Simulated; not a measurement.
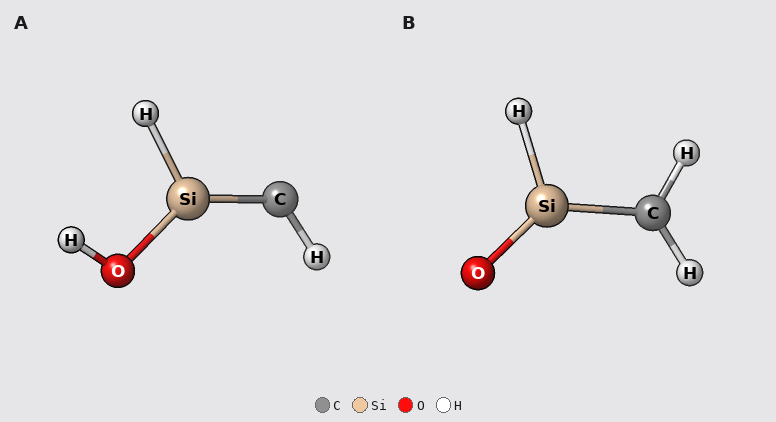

2 stationary structures of one formula. The species has charge −1 and is a spin singlet. Geometries: PBE0-D4/def2-TZVPD. Electronic energies: ωB97M-V/def2-TZVPPD, without zero-point energy. No frequency run is at hand to confirm each as a minimum.

### Rank them by energy, lowest first.

B is lowest (Cs); A lies 50.2 kcal/mol above it (Cs).

Give E(B) − E(A) in kcal/mol at these levels too: PBE0-D4/def2-TZVPD; r2SCAN-D4/def2-TZVPPD; RHF-CCSD(T) (frozen core)/def2-TZVPPD; PBE0-D4/def2-TZVPPD; PBE-D4/def2-TZVPPD; ωB97M-V/def2-TZVPPD; B3LYP-D4/def2-TZVPPD.

```tsv
level	E(B) − E(A) (kcal/mol)
PBE0-D4/def2-TZVPD	−49.6
r2SCAN-D4/def2-TZVPPD	−49.1
RHF-CCSD(T) (frozen core)/def2-TZVPPD	−47.3
PBE0-D4/def2-TZVPPD	−49.0
PBE-D4/def2-TZVPPD	−46.9
ωB97M-V/def2-TZVPPD	−50.2
B3LYP-D4/def2-TZVPPD	−50.0
```

Run times: 14 timed runs behind this (inputs of 6 atoms) needed 1.6 to 28 s of wall time each (median 3 s), on 2 threads of Arm Neoverse V2. The hosts were shared, and the program was a development build.
